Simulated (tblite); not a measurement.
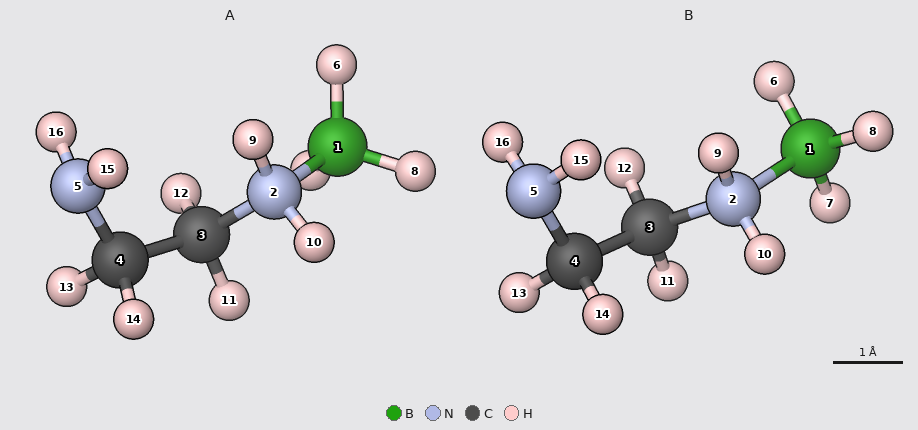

Two geometries of C2H11BN2, drawn at one scale. One is the start of a relaxation, the other its converged end. The picture is a ball-and-stick view, seen from a free direction.

The calculation used tblite, GFN2-xTB geometry optimisation, gas phase. 

### Which geometry has the lower energy?

Structure B is the relaxed one. The largest move after the best rigid fit is that of H7, 1.02 Å. Largest moves by element: H 1.02 Å, C 0.21 Å, B 0.20 Å, N 0.19 Å. Among the contacts that change: B1–N2 1.548 → 1.647 Å, C3–C4 1.502 → 1.539 Å, N2–H10 1.050 → 1.016 Å, C3–H11 1.124 → 1.091 Å. Among the angles between lasting bonds that change: B1–N2–C3 106.0° → 114.7°, H15–N5–H16 115.0° → 108.1°, C4–N5–H16 116.7° → 110.9°. Groups turn about B1–N2 by about 50°. The energy falls by 63.4 kJ/mol in 101 geometry steps.

The GFN2-xTB geometry optimisation behind this (16 atoms in its input) took 0.42 s on one thread of Arm Neoverse V1, with a peak memory of 0.18 GiB. The host was shared, so the time is rough.
